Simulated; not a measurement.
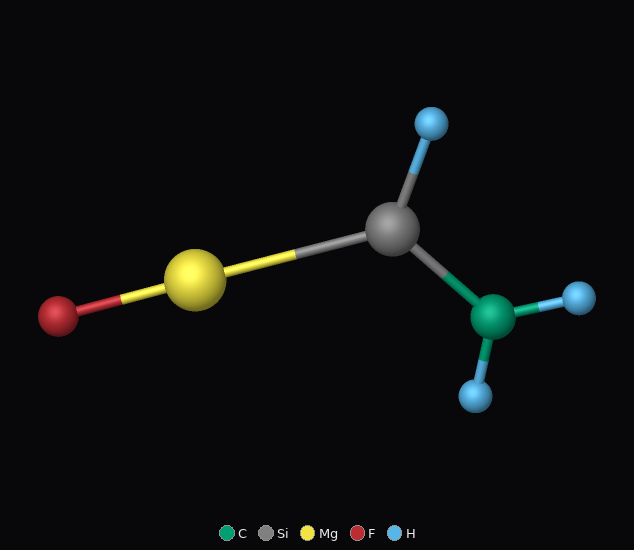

Rendered structure (ball-and-stick style).

The geometry was computed by an optimisation with PBE0-D4/def2-TZVP. No frequency run is at hand to confirm it as a minimum.

> Give the formula.

CH₃FMgSi, 7 atoms: 1 carbon, 3 hydrogen, 1 fluorine, 1 magnesium and 1 silicon.

> How many sets of symmetry-equivalent atoms are there?

7: 1 C, 1 Si, 1 Mg, 1 F, 1 H, 1 H, 1 H.

> Give the symmetry (Schoenflies symbol).

Cs.

Run time: the PBE0-D4/def2-TZVP run behind this (7 atoms in its input) took 30 s on 2 threads of Arm Neoverse V1. The host was shared, so the time is rough. The program was a development build.
